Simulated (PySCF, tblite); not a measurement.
# C₉H₁₃FO₂: geometry, infrared bands, NMR shifts, spin-spin couplings and electronic excitations, part 2 of 4

tblite 0.8.0 and PySCF 2.14.0. Atoms count from 0. The steps go on from the part before.

## (5) NMR shieldings: PBE0/pcSseg-1

Job settings and geometry (Å):

```
{"job": {"kind": "nmr", "xc": "PBE0", "basis": "pcSseg-1"}, "charge": 0, "multiplicity": 1}
C     -2.195890     2.341307     0.161446
C     -1.342174     1.368012     0.479440
C     -1.228577     0.060903    -0.233681
C     -1.465843    -1.177772     0.633764
C     -0.985455    -2.324621    -0.243720
F     -0.560611    -3.397471     0.506050
C      0.157061    -1.739161    -1.090127
C      0.158943    -0.230388    -0.835076
O      1.148525     0.078969     0.150229
C      2.165566     0.888981    -0.197764
C      3.088130     1.097882     0.966458
O      2.303407     1.363770    -1.292207
H     -2.890121     2.240895    -0.679401
H     -2.232965     3.276124     0.726580
H     -0.659556     1.504513     1.326485
H     -1.944099     0.052442    -1.075408
H     -2.504749    -1.285509     0.974997
H     -0.812886    -1.135299     1.520912
H     -1.803472    -2.690061    -0.888229
H      1.107053    -2.183351    -0.762718
H      0.035892    -1.964078    -2.159191
H      0.371570     0.370756    -1.728235
H      2.529658     1.510766     1.818816
H      3.502225     0.131209     1.288515
H      3.897255     1.777407     0.678107
```

With the program's defaults for keys left out, this is: GIAO PBE0/pcSseg-1 NMR shielding, non-relativistic, gas phase.

Standard output:

```text
coarse grid: 21096 points
cycle   1  E = -600.0400004622  dE =  1.791e+00  |g| = 1.008e+00  |ddm| = 4.440e+00
cycle   2  E = -599.7191874267  dE =  3.208e-01  |g| = 1.682e+00  |ddm| = 1.840e+00
cycle   3  E = -600.2137959487  dE = -4.946e-01  |g| = 3.085e-01  |ddm| = 1.292e+00
cycle   4  E = -600.2311084097  dE = -1.731e-02  |g| = 9.130e-02  |ddm| = 2.650e-01
cycle   5  E = -600.2323343763  dE = -1.226e-03  |g| = 3.103e-02  |ddm| = 6.892e-02
cycle   6  E = -600.2325345729  dE = -2.002e-04  |g| = 5.648e-03  |ddm| = 2.359e-02
cycle   7  E = -600.2325401190  dE = -5.546e-06  |g| = 2.437e-03  |ddm| = 5.489e-03
final grid: 204728 points
cycle   8  E = -600.3335519588  dE = -5.284e-05  |g| = 1.482e-02  |ddm| = 4.295e-02
cycle   9  E = -600.3334947838  dE =  5.717e-05  |g| = 2.316e-02  |ddm| = 2.385e-02
cycle  10  E = -600.3335931768  dE = -9.839e-05  |g| = 2.880e-03  |ddm| = 1.496e-02
cycle  11  E = -600.3335946915  dE = -1.515e-06  |g| = 6.209e-04  |ddm| = 2.072e-03
cycle  12  E = -600.3335947517  dE = -6.029e-08  |g| = 2.205e-04  |ddm| = 5.933e-04
cycle  13  E = -600.3335947613  dE = -9.598e-09  |g| = 5.121e-05  |ddm| = 2.165e-04
cycle  14  E = -600.3335947618  dE = -4.961e-10  |g| = 2.337e-05  |ddm| = 6.514e-05
converged SCF energy = -600.3335947618

GIAO shielding tensors (ppm)
atom      isotropic    diamagn.    paramagn.     s11        s22        s33       span
  0 C       59.404     253.990    -194.586    -54.858     78.908    154.162    209.020
  1 C       38.382     254.432    -216.050    -85.879     47.925    153.100    238.979
  2 C      134.240     250.724    -116.484    113.656    133.674    155.388     41.732
  3 C      143.516     249.820    -106.304    116.366    145.065    169.116     52.749
  4 C       90.468     247.478    -157.010     48.030     79.419    143.956     95.926
  5 F      375.726     469.828     -94.102    358.187    381.262    387.728     29.540
  6 C      141.239     249.158    -107.918    112.277    148.057    163.384     51.107
  7 C      110.653     248.433    -137.780     78.374    124.860    128.725     50.351
  8 O      104.564     406.081    -301.516    -75.320    169.301    219.712    295.033
  9 C       12.337     248.708    -236.372    -91.640     56.201     72.449    164.088
 10 C      162.329     248.322     -85.993    140.265    154.375    192.347     52.082
 11 O     -106.403     403.495    -509.898   -396.508   -218.441    295.742    692.250
 12 H       25.875      31.135      -5.260     21.951     25.026     30.648      8.697
 13 H       25.916      28.950      -3.034     22.659     24.671     30.419      7.760
 14 H       25.253      33.233      -7.979     22.128     23.902     29.730      7.602
 15 H       29.373      35.572      -6.199     26.398     27.494     34.227      7.829
 16 H       29.413      30.487      -1.074     25.558     27.648     35.033      9.476
 17 H       29.181      31.720      -2.539     26.380     28.559     32.603      6.223
 18 H       26.315      29.929      -3.614     23.237     26.143     29.564      6.327
 19 H       29.542      31.014      -1.472     25.656     28.958     34.011      8.356
 20 H       28.805      30.741      -1.936     24.287     27.589     34.539     10.252
 21 H       25.949      35.236      -9.287     22.329     26.315     29.203      6.873
 22 H       29.106      29.427      -0.321     24.952     29.117     33.250      8.298
 23 H       29.105      28.049       1.057     25.107     28.596     33.614      8.507
 24 H       29.510      25.731       3.779     25.227     27.590     35.713     10.485
```

It took 64 s on 2 threads of Intel Xeon 6975P-C, shared host; peak memory 2 GiB.

Shifts follow as δ = σ(reference) − σ, with reference shieldings (ppm) from runs at the same level and on the same kind of geometry: 1H TMS 31.27, 13C TMS 184.4, 19F CFCl3 177.2, 17O H2O 334.6. The references are single molecules in the gas phase, so shifts against H2O, NH3, PH3, H3PO4 or CFCl3 are not on the usual liquid scales and can be off by tens of ppm. Atoms listed in one row are averaged.

```
        atoms                                  environment  σ (ppm)  δ (ppm)  δ scaled to CDCl3
           C9                        ester carbonyl carbon     12.3    172.1              166.6
           C1                                    alkene CH     38.4    146.0              141.3
           C0                         terminal =CH2 carbon     59.4    125.0              120.9
           C4                           sp3 CH bonded to F     90.5     93.9               90.7
           C7                           sp3 CH bonded to O    110.7     73.8               71.1
           C2                               allylic sp3 CH    134.2     50.2               48.2
           C6                            sp3 CH2 in a ring    141.2     43.2               41.4
           C3                            sp3 CH2 in a ring    143.5     40.9               39.2
          C10                methyl carbon α to a carbonyl    162.3     22.1               20.9
          H14                     hydrogen on an alkene CH    25.25     6.01               5.92
          H12           hydrogen on a terminal =CH2 carbon    25.87     5.39               5.33
          H13           hydrogen on a terminal =CH2 carbon    25.92     5.35               5.29
          H21            hydrogen on an sp3 CH bonded to O    25.95     5.32               5.26
          H18            hydrogen on an sp3 CH bonded to F    26.31     4.95               4.91
          H20             hydrogen on an sp3 CH2 in a ring    28.81     2.46               2.55
          H17             hydrogen on an sp3 CH2 in a ring    29.18     2.09               2.19
H22, H23, H24  hydrogen on a methyl carbon α to a carbonyl    29.24     2.03               2.14
          H15                hydrogen on an allylic sp3 CH    29.37     1.89               2.01
          H16             hydrogen on an sp3 CH2 in a ring    29.41     1.85               1.97
          H19             hydrogen on an sp3 CH2 in a ring    29.54     1.73               1.85
           F5                    fluorine on an sp3 carbon    375.7   -198.5                  –
          O11                        ester carbonyl oxygen   -106.4    441.0                  –
           O8                          ester alkoxy oxygen    104.6    230.0                  –
```

The scaled column applies a straight-line fit of computed shieldings to shifts measured in CDCl3; 19F shifts take a fit of their own (root-mean-square error 0.21 ppm for H, 2.0 ppm for C).

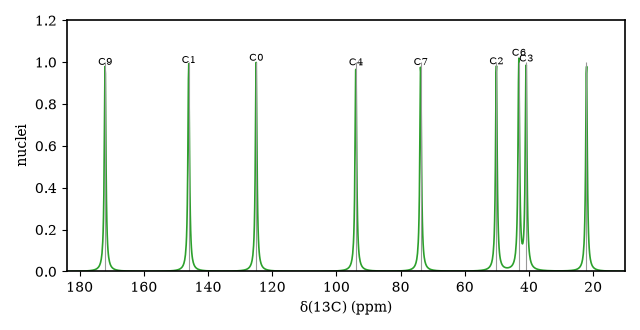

13C lines at the computed shifts, without couplings. Lines are broadened to a width of 0.60 ppm (Lorentzian).

Charges from the same density, by scheme (e):

```
atoms  Mulliken    IAO  Hirshfeld  ESP fit
   C0     -0.14  -0.31      -0.10    -0.45
   C1     -0.13  -0.13      -0.04    -0.16
   C2     -0.32  -0.12      -0.03     0.11
   C3     -0.11  -0.28      -0.08    -0.32
   C4      0.17   0.18       0.07     0.35
   F5     -0.33  -0.33      -0.12    -0.28
   C6     -0.11  -0.30      -0.08    -0.32
   C7      0.02   0.07       0.05     0.17
   O8     -0.48  -0.36      -0.09    -0.40
   C9      0.39   0.53       0.22     0.81
  C10     -0.25  -0.47      -0.12    -0.63
  O11     -0.40  -0.46      -0.26    -0.55
```

Hirshfeld charges:

C0 -0.10; C1 -0.04; C2 -0.03; C3 -0.08; C4 0.07; F5 -0.12; C6 -0.08; C7 0.05; O8 -0.09; C9 0.22; C10 -0.12; O11 -0.26; H12 0.04; H13 0.05; H14 0.04; H15 0.04; H16 0.04; H17 0.04; H18 0.04; H19 0.04; H20 0.05; H21 0.03; H22 0.06; H23 0.06; H24 0.06

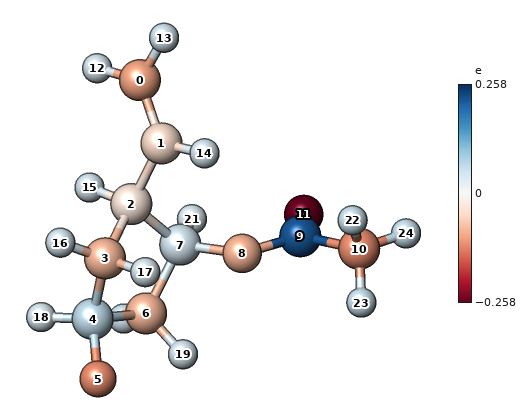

Hirshfeld charges, as colours on the atoms.

Mayer bond orders: C0–C1 1.98, C1–C2 1.00, C2–C3 0.96, C3–C4 1.02, C4–F5 0.88, C4–C6 1.01, C6–C7 1.01, C7–O8 0.79, O8–C9 1.07, C9–C10 1.01, C9–O11 1.96, C7–C2 0.99.

Ring of atoms C2, C3, C4, C6, C7: NICS(0) -4.2, NICS(1) -3.5, NICS(1)zz -2.4 ppm (means of both faces; NICS(1) differs between them: -2.1 and -4.9). The ring holds saturated atoms, so no π current runs round it: these values come from its σ bonds, any local π bonds and neighbouring rings, and say nothing of aromaticity.

The two faces differ (NICS(1)zz 0.3 and -5.1 ppm, in the same order).

Orbitals, density, ELF and potential are computed afterwards from the orbital file.

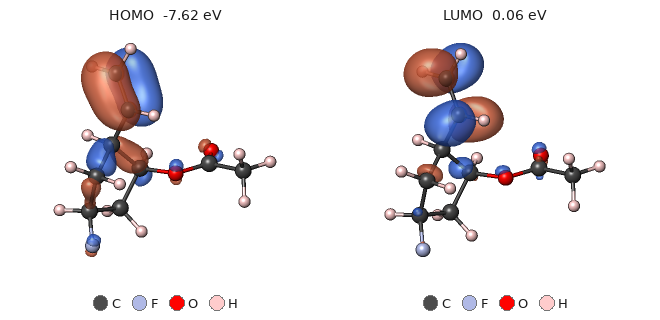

Frontier orbitals at PBE0/pcSseg-1; each surface holds 70 % of the orbital's density, blue and red mark the sign.

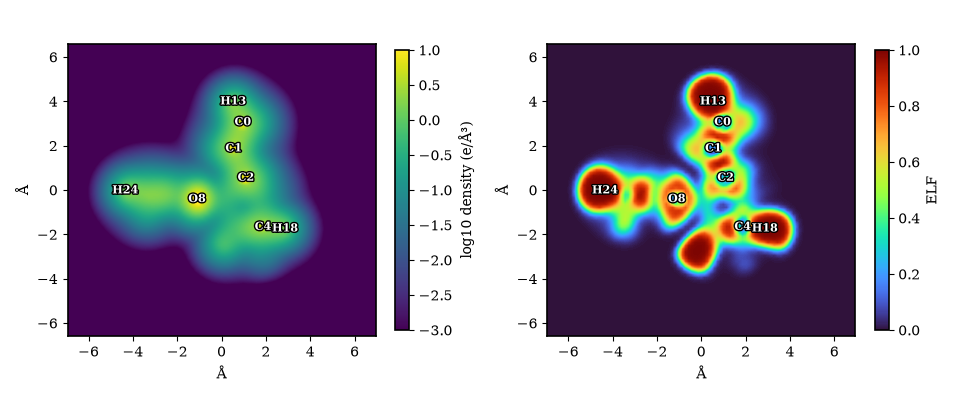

Density (left) and ELF (right) in a plane through or near 8 of the atoms.

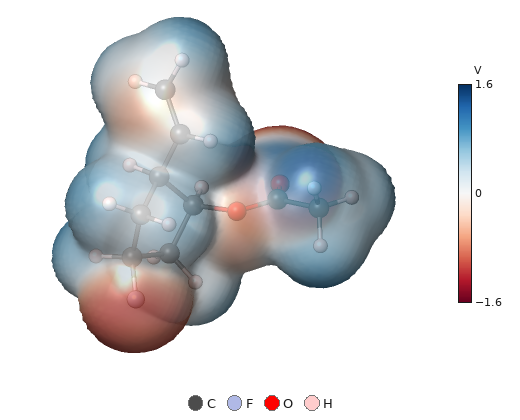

Electrostatic potential on the surface of density 0.002 e/bohr³; red is low, blue high. It runs from -1.60 V near O11 to 1.00 V near H18.

(Part 2 of 4 ends here.)
